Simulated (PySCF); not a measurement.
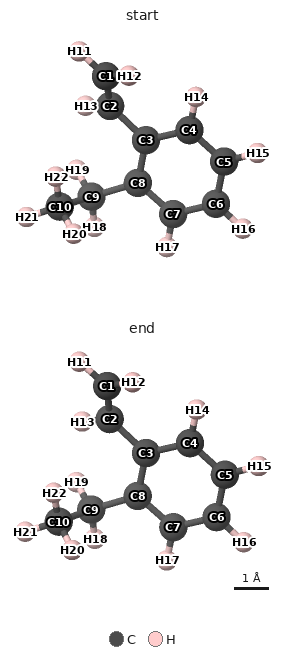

The structure of C10H12 before (top) and after (bottom) a relaxation, at one scale.

A ball-and-stick model, seen at a tilt.

The start comes from GFN2-xTB.

Theory: PySCF 2.14.0, density-fitted response routines, PBE0-D3(BJ)/def2-SVP geometry optimisation, gas phase. 

> What changed between the two?

Over 7 geometry steps the energy falls by 0.072 eV. The largest force component goes from 0.58 to 0.018 eV/Å. The atom that moves furthest after the best rigid fit is H12 (0.23 Å). Largest moves by element: H 0.23 Å, C 0.10 Å. Near-neighbour distances that change, for instance: C1–H11 1.077 → 1.092 Å, C1–C2 1.326 → 1.339 Å, C10–H20 1.088 → 1.101 Å, C2–H13 1.082 → 1.095 Å. Bond angles that change, for instance: C8–C9–C10 111.1° → 113.1°.

The PBE0-D3(BJ)/def2-SVP geometry optimisation behind this (22 atoms in its input) took 7.5 min (wall time) on one thread (processor not recorded).
